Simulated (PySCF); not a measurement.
## Spin–spin coupling calculation of C2H9AsSi2

The run: spin–spin coupling calculation of C2H9AsSi2, SMILES C=C[SiH2][AsH][SiH3]. Method and program: B97-2/6-31G* indirect spin-spin coupling, non-relativistic, IEF-PCM methanol (PySCF 2.14.0).

The geometry comes from this level: GFN2-xTB. It belongs to a series of runs on one base structure; here: solvent methanol; B97-2/6-31G*. Figures and captions count atoms from 1; the log counts them from 0 in places.

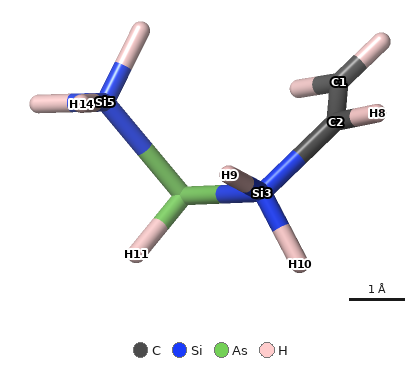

Figure 1. The input geometry (stick view, seen at a tilt; atoms are numbered from 1 in the order of the input).

**The input**
```
{"job": {"kind": "j", "xc": "B97-2", "basis": "6-31G*", "solvent": "methanol"}, "charge": 0, "multiplicity": 1}
C     -2.099925     0.681196     0.651413
C     -1.897528     0.287999    -0.593820
Si    -0.472960    -0.836761    -1.113839
As     0.788440    -1.354689     0.768868
Si     2.179529     0.497991     0.769181
H     -1.438395     0.370010     1.453908
H     -2.917590     1.322400     0.946100
H     -2.584130     0.622242    -1.360932
H      0.239798    -0.157181    -2.214752
H     -1.065205    -2.053871    -1.702644
H      1.758836    -2.181066    -0.029529
H      3.312662     0.268771     1.677352
H      1.451565     1.673988     1.266032
H      2.744225     0.858499    -0.539503
```

The first line tells a small driver script what to run in PySCF; the rest is the geometry in Å.

Launched with:
```bash
OMP_NUM_THREADS=1 python <driver script> task.json out
```

**Output**
```
coarse grid: 52768 points
cycle   1  E = -2896.7000537886  dE = -5.690e-01  |g| = 3.105e-01  |ddm| = 3.327e+00
cycle   2  E = -2896.7003584427  dE = -3.047e-04  |g| = 3.092e-01  |ddm| = 7.107e-01
cycle   3  E = -2896.7281636921  dE = -2.781e-02  |g| = 3.281e-02  |ddm| = 3.587e-01
cycle   4  E = -2896.7283156361  dE = -1.519e-04  |g| = 2.007e-02  |ddm| = 4.429e-02
cycle   5  E = -2896.7284188179  dE = -1.032e-04  |g| = 5.400e-03  |ddm| = 2.038e-02
cycle   6  E = -2896.7284255291  dE = -6.711e-06  |g| = 4.457e-04  |ddm| = 4.867e-03
final grid: 107696 points
cycle   7  E = -2896.7284192977  dE = -7.630e-08  |g| = 3.198e-04  |ddm| = 1.939e-03
cycle   8  E = -2896.7284193019  dE = -4.182e-09  |g| = 3.147e-04  |ddm| = 9.634e-04
cycle   9  E = -2896.7284193361  dE = -3.424e-08  |g| = 8.021e-05  |ddm| = 4.735e-04
cycle  10  E = -2896.7284193374  dE = -1.351e-09  |g| = 1.569e-05  |ddm| = 7.110e-05
cycle  11  E = -2896.7284193375  dE = -5.912e-11  |g| = 2.610e-06  |ddm| = 1.703e-05
```

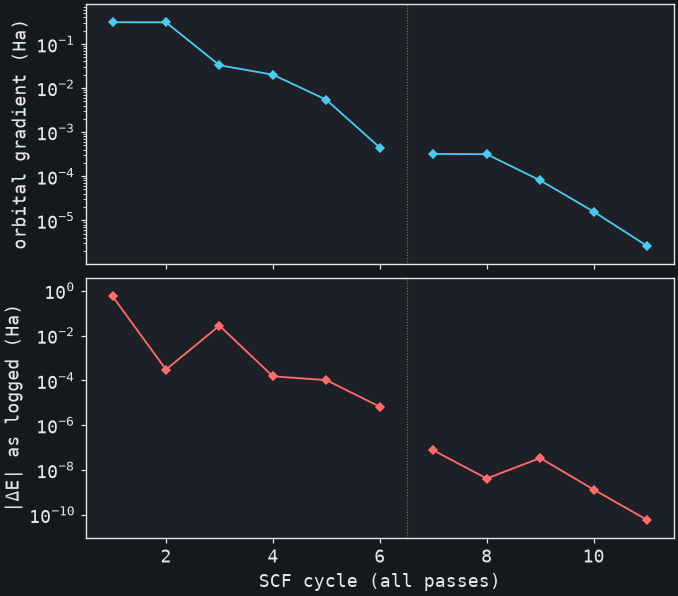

Figure 2. Convergence of the self-consistent field: orbital gradient and size of the energy change against the SCF cycle. The dotted line marks the change from a coarse to the final integration grid. The first 6 cycles use a coarse grid, the final grid takes over at cycle 7, and the field converges after 11 cycles in all.

```
converged SCF energy = -2896.7284193375

Indirect spin-spin couplings (Hz)
  i      j    bonds     total        FC       PSO       DSO        SD
  0 C    1 C    1     72.738    80.949    -8.369     0.158         -
  0 C    2 Si   2     -1.196    -1.076    -0.045     0.004    -0.079
  0 C    5 H    1    153.555   152.730    -0.020     0.846         -
  0 C    6 H    1    156.558   155.981    -0.106     0.682         -
  0 C    7 H    2     -5.429    -3.616    -1.349    -0.465         -
  0 C    8 H    3      4.725     4.917     0.098    -0.290         -
  0 C    9 H    3      5.335     5.521     0.088    -0.274         -
  0 C   10 H    4      1.458     1.949     0.089    -0.581         -
  0 C   11 H    5     -0.188    -0.020     0.028    -0.196         -
  0 C   12 H    5      0.377     0.210    -0.058     0.226         -
  1 C    2 Si   1    -63.341   -63.736     1.575    -0.125    -1.055
  1 C    4 Si   3     -0.114    -0.111    -0.010     0.007     0.001
  1 C    5 H    2     -1.133     0.496    -1.288    -0.341         -
  1 C    6 H    2     -3.399    -1.688    -1.198    -0.512         -
  1 C    7 H    1    149.451   148.538     0.005     0.908         -
  1 C    8 H    2      1.059     1.168    -0.075    -0.035         -
  1 C    9 H    2     -0.762    -0.654    -0.062    -0.046         -
  1 C   10 H    3      4.334     4.791     0.061    -0.518         -
  1 C   11 H    4     -0.245    -0.027     0.054    -0.272         -
  1 C   12 H    4      0.185     0.093    -0.011     0.103         -
  2 Si   4 Si   2     -3.620    -3.556    -0.027    -0.004    -0.032
  2 Si   5 H    3     -9.927    -9.901     0.065    -0.107     0.016
  2 Si   6 H    3    -15.985   -16.058    -0.156     0.249    -0.020
  2 Si   7 H    2     -8.574    -8.824     0.196     0.083    -0.029
  2 Si   8 H    1   -181.321  -181.313     0.992    -0.426    -0.574
  2 Si   9 H    1   -179.397  -179.393     0.993    -0.419    -0.578
  2 Si  10 H    2      5.287     5.205     0.110    -0.000    -0.028
  2 Si  11 H    3     -9.206    -9.447    -0.059     0.307    -0.007
  2 Si  12 H    3     -0.077    -0.157     0.022     0.022     0.036
  2 Si  13 H    3     -4.751    -4.744     0.037    -0.081     0.036
  4 Si   5 H    5     -0.515    -0.503     0.075    -0.126     0.038
  4 Si   7 H    4      0.333     0.244    -0.076     0.146     0.019
  4 Si   8 H    3     -5.325    -5.286     0.012    -0.089     0.038
  4 Si   9 H    3     -6.935    -7.169    -0.072     0.304     0.002
  4 Si  10 H    2      6.234     6.113     0.102     0.045    -0.026
  4 Si  11 H    1   -183.356  -183.297     0.868    -0.333    -0.594
  4 Si  12 H    1   -183.042  -182.971     0.884    -0.352    -0.603
  4 Si  13 H    1   -186.138  -186.077     0.886    -0.342    -0.605
  5 H    6 H    2     -0.451     0.429     1.966    -2.846         -
  5 H    7 H    3     16.966    18.480     1.402    -2.916         -
  5 H    8 H    4     -1.873    -1.105     0.302    -1.070         -
  5 H    9 H    4     -2.034    -1.347     0.266    -0.953         -
  5 H   10 H    5     -2.684    -0.053     0.470    -3.100         -
  5 H   11 H    6     -0.346     0.152    -0.027    -0.470         -
  5 H   12 H    6      1.556     0.462    -0.619     1.713         -
  5 H   13 H    6     -0.444     0.049     0.030    -0.523         -
  6 H    7 H    3     12.171    12.769    -0.053    -0.546         -
  6 H    8 H    4     -1.175    -0.552     0.577    -1.200         -
  6 H    9 H    4     -1.465    -0.849     0.579    -1.196         -
  6 H   10 H    5     -1.336     0.045     0.588    -1.969         -
  6 H   11 H    6     -0.527     0.019     0.283    -0.830         -
  6 H   12 H    6      0.273     0.046     0.119     0.108         -
  6 H   13 H    6     -0.405     0.000     0.291    -0.697         -
  7 H    8 H    3      0.574     0.595     0.103    -0.123         -
  7 H    9 H    3      0.520     0.635     0.163    -0.279         -
  7 H   10 H    4     -1.098     0.074     0.537    -1.708         -
  7 H   11 H    5     -0.465     0.288     0.368    -1.121         -
  7 H   13 H    5     -0.239     0.011     0.232    -0.482         -
  8 H    9 H    2      0.774     1.872     0.122    -1.220         -
  8 H   10 H    3      1.108     0.904    -0.106     0.310         -
  8 H   11 H    4     -0.793     0.035     0.196    -1.025         -
  8 H   13 H    4      1.502     0.415    -0.377     1.463         -
  9 H   10 H    3      1.750     1.521    -0.112     0.341         -
  9 H   11 H    4      2.842     3.992     0.313    -1.463         -
  9 H   12 H    4     -1.361    -0.312     0.304    -1.354         -
  9 H   13 H    4     -0.624     0.082     0.184    -0.890         -
 10 H   11 H    3      0.762     0.833    -0.002    -0.069         -
 10 H   12 H    3      9.587    11.818     0.506    -2.736         -
 10 H   13 H    3      3.705     3.263    -0.144     0.586         -
 11 H   12 H    2     -3.614    -2.330     0.207    -1.491         -
 11 H   13 H    2      0.107     1.388     0.209    -1.490         -
 12 H   13 H    2     -0.930     0.318     0.183    -1.431         -
```

**Summary**

- outcome: converged
- total energy: −2896.728419 hartree
- HOMO: −7.01 eV
- LUMO: 0.02 eV
- dipole moment: 0.67 D
- hardware: 1 CPU thread, shared host
- wall time: 23 s
- peak memory: 0.86 GiB

**Notes**

Settings noted for this run: solvent methanol; B97-2/6-31G*. Spin–orbit coupling is left out, which matters for the heavy atoms.

Hardware used: one thread of Arm Neoverse V1. The machine was shared with other jobs.
